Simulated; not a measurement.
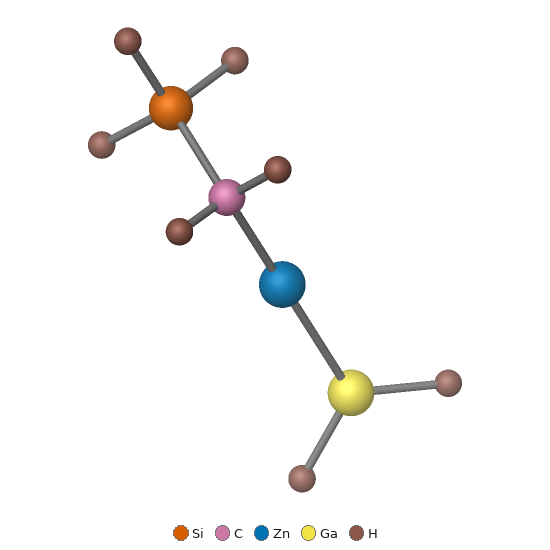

Starting geometry of the run.

Input file:

```yaml
crystal:
  periodic: [false, false, false]
  atoms:
    - {symbol: Si, position_ang: [-1.285438, 1.363725, 1.057931]}
    - {symbol: C, position_ang: [-0.176692, -0.100155, 1.323667]}
    - {symbol: Zn, position_ang: [0.652915, -0.737379, -0.342471]}
    - {symbol: Ga, position_ang: [1.680873, -1.530862, -2.414810]}
    - {symbol: H, position_ang: [-2.375433, 1.027778, 0.096170]}
    - {symbol: H, position_ang: [-1.936318, 1.866785, 2.302637]}
    - {symbol: H, position_ang: [-0.519144, 2.501159, 0.470757]}
    - {symbol: H, position_ang: [0.621612, 0.158503, 2.028027]}
    - {symbol: H, position_ang: [-0.747374, -0.927333, 1.760042]}
    - {symbol: H, position_ang: [3.054778, -0.968969, -2.961881]}
    - {symbol: H, position_ang: [1.030211, -2.653253, -3.320070]}
basis:
  gaussian: {orbitals: "6-31G*"}
magnetization: {spin_polarized: true, initial_magnetization: 0}
hamiltonian: {xc: {name: BLYP}}
md: {timestep: 2 fs, n_steps: 20, ensemble: nve, temperature: 700, initial_velocities: maxwell_boltzmann, seed: 138}
```

Command:

```sh
dft run in.yaml --threads 2 --pin off --events-out ev --progress --plain --max-ram 22528MiB --backend cpu
```

Output (its end):

```
mean field -109811.53536408 eV, -4035.4994916978 hartree, gradient 2.4e-5 eV, S^2 0.000000; 1 other end points of the search recorded, 0 dependent functions left out
the calculation of the forces begins
reference -109811.53581344 eV, -4035.4995082117 hartree; 44, 44 occupied and 75, 75 virtual orbitals, 1463 factors
md step    20: t =    40.00 fs  T =   337.0 K  F+E_penalty+E_count = -109811.53536408 eV  E_kin = 0.392014 eV  conserved = -109811.14334982 eV  (32 SCF iters)
Total energy: -109811.53581344 eV, -4035.4995082117 hartree
Atom 0 at    -1.331903     1.367753     1.122085 Å, force    -0.673069    -0.129642     0.217314 eV/Å
Atom 1 at    -0.055698     0.056751     1.388829 Å, force    -0.920754    -2.442979    -0.805504 eV/Å
Atom 2 at     0.617560    -0.748713    -0.379839 Å, force    -0.142540     0.199467     0.748528 eV/Å
Atom 3 at     1.710748    -1.557421    -2.424553 Å, force    -1.975345     0.505049     0.813575 eV/Å
Atom 4 at    -2.135562     1.196170    -0.111332 Å, force    -0.331486    -0.110644    -0.251222 eV/Å
Atom 5 at    -2.225624     1.398146     2.304733 Å, force    -0.462173     0.047775     0.159774 eV/Å
Atom 6 at    -0.826483     2.741549     1.031367 Å, force     0.531422     0.501362    -0.119541 eV/Å
Atom 7 at     0.765241     0.581278     1.812885 Å, force     1.261185     0.234088     0.942037 eV/Å
Atom 8 at    -0.481603    -0.783100     2.109347 Å, force     0.938879     1.522510    -1.191795 eV/Å
Atom 9 at     3.182294    -1.644765    -2.497322 Å, force     1.957047    -0.178874    -0.139039 eV/Å
Atom 10 at     0.929676    -1.894285    -3.740234 Å, force    -0.183166    -0.148111    -0.374127 eV/Å
Dipole moment:     0.176457    -0.190143     0.060143 e Å
```

Self-consistency was reached.

The run behind this (11 atoms in its input) took 86 s (wall time) on 2 threads of AMD EPYC 7R13. The host was shared with other jobs. The program was a development build.
